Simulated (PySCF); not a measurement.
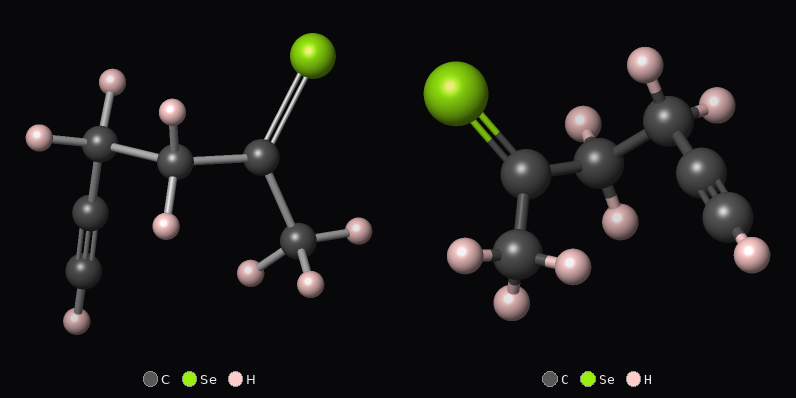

Two views of one molecule.

The geometry was computed by an optimisation with GFN2-xTB. No frequency run is at hand to confirm it as a minimum.

Identify the structure.

It has 15 atoms: 6 carbon, 8 hydrogen and 1 selenium (C6H8Se). SMILES: `C#CCCC(C)=[Se]`. It has no ring. Among its groups: alkyne. This geometry has C1 symmetry. Coordination: 2 C linear; 3 C tetrahedral; 1 C trigonal planar.

More results for the same structure follow; atom numbers are the same in all pictures, views and colours differ.

## Shape

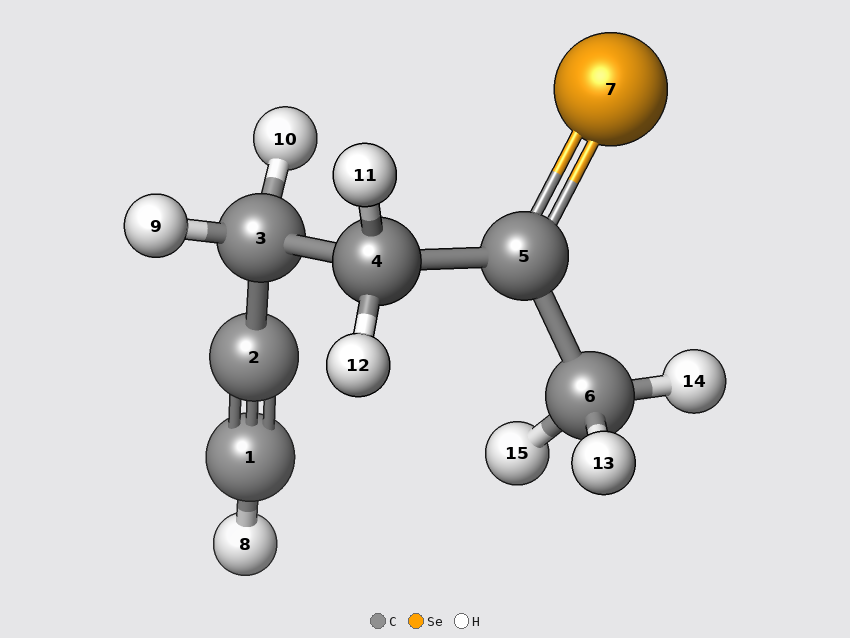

The atoms are numbered. No frequency run is at hand to confirm it as a minimum.

List the bonds and their lengths.

| bond | length (Å) | order |
| --- | --- | --- |
| C1–C2 | 1.197 | triple |
| C1–H8 | 1.049 | single |
| C2–C3 | 1.446 | single |
| C3–C4 | 1.546 | single |
| C3–H9 | 1.093 | single |
| C3–H10 | 1.094 | single |
| C4–C5 | 1.493 | single |
| C4–H11 | 1.092 | single |
| C4–H12 | 1.092 | single |
| C5–C6 | 1.483 | single |
| C5–Se7 | 1.771 | double |
| C6–H13 | 1.092 | single |
| C6–H14 | 1.087 | single |
| C6–H15 | 1.093 | single |

## Electronic properties

No frequency run is at hand to confirm it as a minimum. Method: PBE0/pcSseg-1, gas phase (PySCF 2.14.0).

Give the HOMO–LUMO gap at this level.

3.83 eV.

What is the HOMO energy (Kohn–Sham orbital)?

−6.04 eV.

What is the dipole moment?

2.52 D.

## NMR shielding

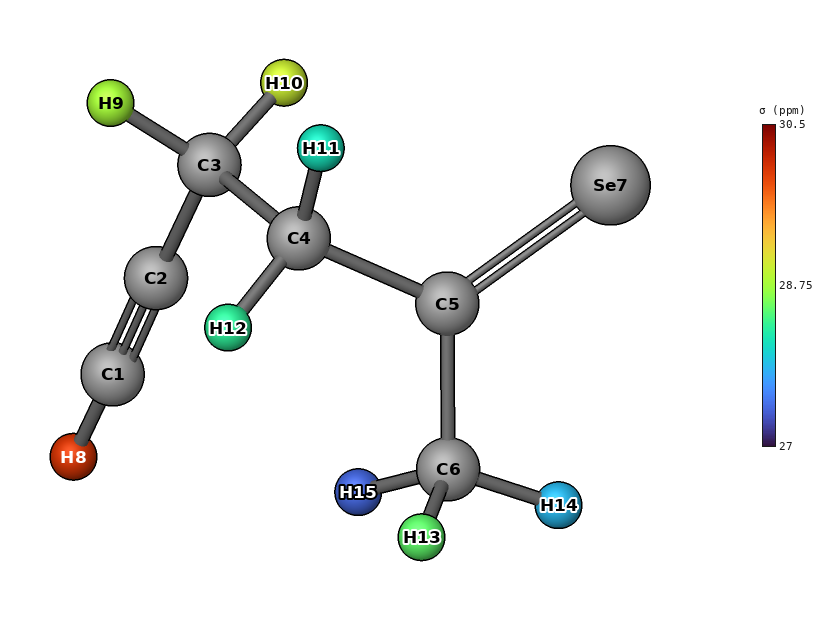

Atoms are coloured by their isotropic NMR shieldings (H only, the others grey). No frequency run is at hand to confirm it as a minimum. Properties computed with GIAO PBE0/pcSseg-1 NMR shielding, non-relativistic, gas phase (PySCF 2.14.0).

List the isotropic NMR shieldings of the H atoms.

```json
{"atom": "H8", "σ (ppm)": "30.02"}
{"atom": "H9", "σ (ppm)": "28.77"}
{"atom": "H10", "σ (ppm)": "28.96"}
{"atom": "H11", "σ (ppm)": "28.14"}
{"atom": "H12", "σ (ppm)": "28.31"}
{"atom": "H13", "σ (ppm)": "28.50"}
{"atom": "H14", "σ (ppm)": "27.87"}
{"atom": "H15", "σ (ppm)": "27.44"}
```

## Charges

The questions are on Hirshfeld charges. No frequency run is at hand to confirm it as a minimum. Properties computed with PBE0/pcSseg-1, gas phase (PySCF 2.14.0).

Which atom carries the highest charge (most positive or least negative)?

H8 (0.09 e).

And the lowest?

C6 (−0.13 e).

Give the Hirshfeld charges atom by atom.

| atom | value (e) |
| --- | --- |
| C1 | −0.11 |
| C2 | −0.03 |
| C3 | −0.04 |
| C4 | −0.07 |
| C5 | 0.05 |
| C6 | −0.13 |
| Se7 | −0.10 |
| H8 | 0.09 |
| H9 | 0.06 |
| H10 | 0.05 |
| H11 | 0.05 |
| H12 | 0.05 |
| H13 | 0.06 |
| H14 | 0.04 |
| H15 | 0.04 |

The geometry is semi-empirical. Around Se such bond lengths and angles can be off by a tenth of an ångström or more and by several degrees, and values that hang on the shape move with them.

Time and hardware: the PBE0/pcSseg-1 NMR shielding run behind this (15 atoms in its input) took 28 s of wall time on one thread (processor not recorded).
